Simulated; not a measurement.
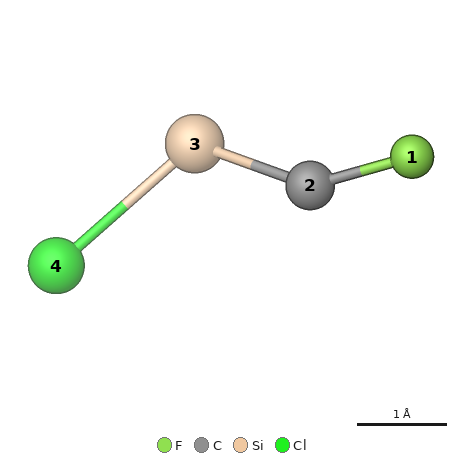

Orthographic view. Atoms fade into the background with distance from the viewer. The geometry was computed by an optimisation with PBE-D4/def2-SVP. No frequency run is at hand to confirm it as a minimum.

Write a Z-matrix (Å, degrees) in the order of the atom numbers, with these reference atoms: 2 to 1; 3 to 2, 1; 4 to 3, 2, 1.

```
F  
C    1   1.286
Si   2   1.732   1   145.6
Cl   3   2.087   2   114.1   1   180.0
```

The run behind this (4 atoms in its input) took 3.3 s (wall time) on 2 threads of Intel Xeon 6975P-C. The host was shared, so the time is rough. The program was a development build.
